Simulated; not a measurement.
Single-point calculation, with input and output: LaIr2Si2

The run: single-point calculation of LaIr2Si2 (I4/mmm, 5 atoms in the cell). Method and program: DFT PBE, scalar-relativistic, plane waves, PAW, no spin polarisation.

The structure was built on a prototype by a generator; it need not be a known phase. Figures and captions count atoms from 1; the log counts them from 0 in places.

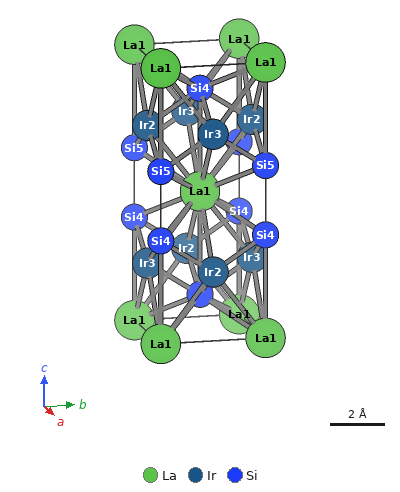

Fig. 1: The input geometry (ball-and-stick view of the cell 2 times as large as that of the calculation, set on its symmetry axes, seen slightly off an axis; atoms are numbered from 1 in the order of the input). An atom can appear more than once, as a periodic image.

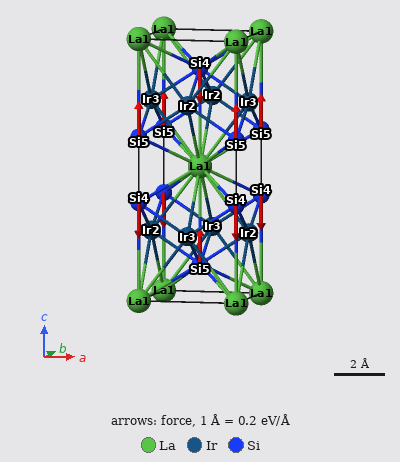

Fig. 2: Forces on the atoms as red arrows (ball-and-stick view of the cell 2 times as large as that of the calculation, set on its symmetry axes, seen slightly off an axis; atoms are numbered from 1 in the order of the input). The largest act on Si4, Si5 (0.29 eV/Å). The geometry is not a stationary point of this energy.

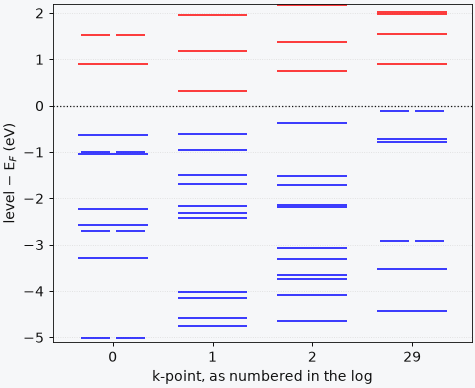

Fig. 3: Kohn–Sham levels near the Fermi level (dotted) at the few k-points that the log prints; levels within 0.02 eV of each other stand side by side. The system is metallic on the full mesh.

These pictures come from the run below.

## Input file
```yaml
crystal:
  lattice:
    - [-2.02311507, 2.02311507, 5.29815779]
    - [2.02311507, -2.02311507, 5.29815779]
    - [2.02311507, 2.02311507, -5.29815779]
  atoms:
    - { symbol: La, position: [0.0, 0.0, 0.0] }
    - { symbol: Ir, position: [0.75, 0.25, 0.5] }
    - { symbol: Ir, position: [0.25, 0.75, 0.5] }
    - { symbol: Si, position: [0.374, 0.374, 0.0] }
    - { symbol: Si, position: [0.626, 0.626, 0.0] }
basis:
  ecutwfc: 420
kpoints:
  mp_grid: { grid: [6, 6, 6] }
hamiltonian:
  xc: pbe
scf:
  occupations: { method: gaussian, width: 0.1 }
output:
  forces: true
  stress: true
  eigenvalues: true
```

Run as:
```bash
dft run input.yaml --threads 8 --pin off --max-ram 14336MiB --backend cpu --events-out ev --progress --plain --runs-dir out
```

## Log
```
basis.fft_grid_basis auto: the FFT boxes are laid along the combinations [[1, 0, 1], [0, 1, 1], [0, 0, 1]] of the cell's own vectors, 4.046, 4.046 and 6.021 Å long. The dense box has 30×30×45 points. Along the cell's own vectors, as sized, it would have 45×45×45, 2.25 times as many. Of the 16 symmetry operations that the crystal satisfies within crystal.symmetry.tolerance (time reversal apart; of a slab, those that keep its plane) the dense box along the cell's own vectors carries 16, and the one as laid loses 12 of those. basis.fft_grid_basis: typed keeps the cell's own vectors: state it where this run's energies or levels are differenced outside the engine with another run's, or held beside a run that keeps those vectors.
Engine: dft, x86_64-unknown-linux-gnu
Pseudopotentials: kind: paw
Pseudopotential: La, paw, valence charge 11, recommended cutoff 420 eV (normal), La.paw
Pseudopotential: Ir, paw, valence charge 17, recommended cutoff 420 eV (normal), Ir.paw
Pseudopotential: Si, paw, valence charge 4, recommended cutoff 420 eV (normal), Si.paw
Functional definition: PBE
  parameter kappa = 0.804
  parameter beta = 0.06672455060314922
  exchange = pbe_x(kappa = kappa, mu = beta*pi^2/3)
  correlation = pbe_c(beta = beta)
Crystal: 5 atoms, lattice volume = 86.741 Å³
Basis set: ecut = 420 eV, 1685 PW (Γ), FFT grids on a1+a3, a2+a3, a3, exchange–correlation on 60×60×90 points (8 copies of the dense FFT grid, shifted against one another)
Bands: 32, of which v1, the nominal top of the filled ones, is band 27 counted from 1 (26 counted from 0)
Symmetry: 16 space group operations
Space group: I4/mmm (ITA 139), of the structure as read, at distance tolerance 4.4e-5 Å
k-points: 30 of 216
Non-local potential: La, projectors of the file, l = 0: 3, l = 1: 2, l = 2: 2, l = 3: 3
Non-local potential: Ir, projectors of the file, l = 0: 3, l = 1: 2, l = 2: 2, l = 3: 1
Non-local potential: Si, projectors of the file, l = 0: 2, l = 1: 2, l = 2: 2
PAW form: soft (Blöchl's): semilocal exchange-correlation on the pseudo side does not see the compensation charge
PAW one-centre angular grid: La, 590 points (default); XC on 64 Gauss nodes
PAW one-centre angular grid: Ir, 590 points (default); XC on 64 Gauss nodes
PAW one-centre angular grid: Si, 110 points (default); XC on 64 Gauss nodes
Initial density: superposition of atomic densities (neutral atoms: chi_scale 0, normalization atom), corrected by the library's trained network
Initial wavefunctions: pseudopotential atomic-orbital guess
Functional: x = pbe(κ = 0.804, μ = 0.2195149727645171), c = pbe(β = 0.06672455060314922)
SCF iter   1: F=—  HF=-31397.404103 eV  |F-HF|=—  |Δ(HF+E_count)|=         —  Δρ=3.15e-3  dr2=1.25e-2  ethr=1.77e-3  ⟨swp⟩=5.4  Hψ=3638  notcnv=0
preconditioner: auto → Kerker (q_TF=auto, 2.513 Å⁻¹)  [metal: Δε(μ)=0.033 eV  Ē_g=7.963 eV  σ=0.100 eV  W_gap=0.19  n_scr=32 (ndim 8)  ℏωp=23.6 eV  f_vac=0.000  D(μ)=2.82/eV (n_scr^D=24)]
SCF iter   2: F=—  HF=-31397.403429 eV  |F-HF|=—  |Δ(HF+E_count)|=   6.74e-4  Δρ=1.30e-3  dr2=7.82e-4  ethr=2.36e-5  ⟨swp⟩=2.0  Hψ=1979  notcnv=0  defer=2
SCF iter   3: F=—  HF=-31397.403584 eV  |F-HF|=—  |Δ(HF+E_count)|=   1.55e-4  Δρ=6.48e-4  dr2=2.50e-4  ethr=1.48e-6  ⟨swp⟩=1.4  Hψ=985  notcnv=0  defer=2
SCF iter   4: F=—  HF=-31397.403613 eV  |F-HF|=—  |Δ(HF+E_count)|=   2.86e-5  Δρ=7.76e-5  dr2=5.27e-6  ethr=4.71e-7  ⟨swp⟩=2.0  Hψ=1371  notcnv=0  defer=2
SCF iter   5: F=—  HF=-31397.403620 eV  |F-HF|=—  |Δ(HF+E_count)|=   7.04e-6  Δρ=1.64e-5  dr2=2.99e-7  ethr=9.95e-9  ⟨swp⟩=2.0  Hψ=1689  notcnv=0  defer=2
SCF iter   6: F=-31397.403620 eV  HF=-31397.403620 eV  |F-HF|=3.04e-8  |Δ(HF+E_count)|=   3.42e-8  Δρ=4.75e-6  dr2=4.55e-8  ethr=1.89e-10  ⟨swp⟩=9.3  Hψ=4291  notcnv=0
SCF 1 converged in 6 iterations: F = -31397.403620 eV  dr2 = 4.55e-8
  greatest PAW one-centre occupation: 1.000 electrons in one spin orbital (limit 2), on the Ir atom at site 2 (counted from 0), in its partial waves of l = 0
SCF converged after 6 iterations
Free energy (F): -31397.403620 eV
Harris-Foulkes:  -31397.403620 eV  (|F-HF|=3.04e-8)
Internal energy: -31397.389457 eV  (E = F + TS)
E sigma→0 (E₀):  -31397.396538 eV
Entropy (-TS):   -0.014163 eV (-2.833 meV/atom)
Fermi energy:    16.497497 eV
--- Per-component energies (eV) ---
  E_band       = -367.192934
  E_kinetic    = 1530.288184
  E_local      = -4360.444073  (includes V_loc(G=0)·N_el)
  E_nonlocal   = 290.700992
  E_hartree    = 1777.110645
  E_xc         = -791.359416
  E_vxc        = -848.901244  (∫ρ·V_xc dr)
  E_paw        = -24889.236636  (= ΣΔE_a)
  E_vpaw       = -533.071573  (= ΣTr[D̂ρ^β])
  E_aug_tail   = 0.000152  (compensation charges beyond the density's cutoff)
  E_ewald      = -4954.449305
  E_smearing   = -0.014163  (= −TS)
  E_closure    = -0.000000  (closes the sum)
  Σ components = -31397.403620   (vs F -31397.403620, Δ=0.00e0)
--- Forces (eV/Å), atoms counted from 1 ---
  atom   1  La     0.00000000     0.00000000    -0.00000000
  atom   2  Ir     0.00000000    -0.00000000     0.00000000
  atom   3  Ir     0.00000000    -0.00000000     0.00000000
  atom   4  Si     0.00000000     0.00000000    -0.29246729
  atom   5  Si     0.00000000    -0.00000000     0.29246729
  max |Σ_I F_I| component: 5.55e-17 eV/Å
--- Stress (GPa, compression-positive) ---
        7.928130       0.000000       0.000000
        0.000000       7.928130      -0.000000
        0.000000       0.000000      -1.669199
  P = ⅓ Tr σ = 4.7290 GPa (47.290 kbar)
--- Band table (eV; the first three rows and the last of 30) ---
  k-point 0: bands = ["-75.7770", "-75.7556", "-32.8400", "-32.8400", "-32.6338", "-32.6150", "-32.6150", "-32.5832", "-15.6720", "0.4231", "0.6095", "0.6095", "5.1964", "7.9815", "9.6779", "11.1743", "11.4874", "11.4874", "13.2154", "13.7946", "13.7946", "13.9172", "14.2776", "15.4629", "15.5065", "15.5065", "15.8560", "17.4065", "18.0182", "18.0182", "18.9761", "19.0666"]
  k-point 1: bands = ["-75.7743", "-75.7582", "-32.8472", "-32.7791", "-32.6792", "-32.6272", "-32.6096", "-32.5894", "-15.6551", "0.4216", "0.4570", "0.5036", "5.8664", "8.1505", "10.1213", "10.9719", "11.7400", "11.9130", "12.3501", "12.4800", "14.0780", "14.1801", "14.3350", "14.8119", "14.9947", "15.5472", "15.8949", "16.8174", "17.6709", "18.4508", "18.9989", "19.1308"]
  k-point 2: bands = ["-75.7689", "-75.7636", "-32.8616", "-32.8061", "-32.6557", "-32.6142", "-32.6018", "-32.5985", "-15.6219", "0.2050", "0.3005", "0.5193", "6.9296", "8.4141", "9.7458", "10.4188", "11.8571", "12.4208", "12.7498", "12.8424", "13.1881", "13.4177", "14.3224", "14.3451", "14.7869", "14.9911", "16.1343", "17.2564", "17.8634", "18.6806", "18.9351", "18.9813"]
  k-point 29: bands = ["-75.7770", "-75.7555", "-32.8400", "-32.8400", "-32.6339", "-32.6150", "-32.6150", "-32.5832", "-15.6680", "0.2493", "0.6231", "0.6231", "6.3481", "6.7964", "10.2008", "11.1791", "11.1791", "11.1923", "12.0592", "12.9750", "13.5828", "13.5828", "15.7175", "15.7771", "16.3901", "16.3901", "17.4064", "18.0461", "18.4868", "18.5284", "18.7509", "18.7509"]
```

## Results in brief

| quantity | value |
| --- | --- |
| outcome | converged |
| space group (tolerance 0.01 Å) | I4/mmm (139) |
| electrons treated | 53 |
| free energy | −31397.4036 eV |
| Fermi energy | 16.497 eV |
| gap on the k-point mesh | none (metallic) |
| pressure | 4.73 GPa |
| largest force (length of the vector) | 0.292 eV/Å |
| hardware | 8 threads of Intel Xeon (Granite Rapids), 32 GiB of memory available, shared host |
| wall time | 0.56 s (CPU time 2.9 s) |
| peak memory | 0.58 GiB |

## Remarks

Spin–orbit coupling is left out, which matters for Ir.
